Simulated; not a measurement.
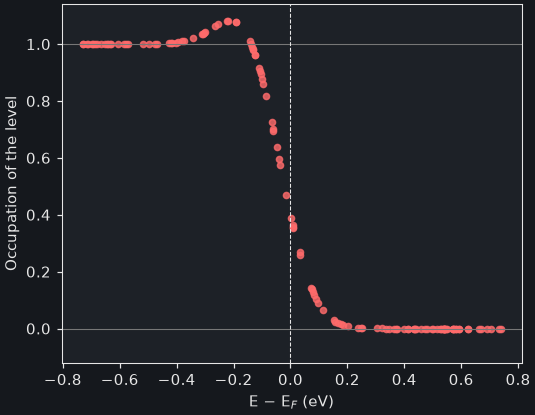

Occupations of the one-electron levels of the k mesh against their energy, from a run on BiRh, space group Imm2 (No. 44), 2 atoms in the cell, with the program.

Which smearing scheme was used (Fermi-Dirac, Gaussian, Methfessel-Paxton or cold), and about what width?

cold (Marzari-Vanderbilt) smearing with a width of 0.15 eV. The occupations overshoot 1 below the Fermi level (up to 1.08) but never turn negative, and they are not symmetric about it.

Cost: the run behind this (2 atoms in its input) needed 7.5 s (wall time) on one thread of Intel Xeon 6975P-C (Granite Rapids), with a peak memory of 0.54 GiB. The host was shared with other jobs. The program was a development build.
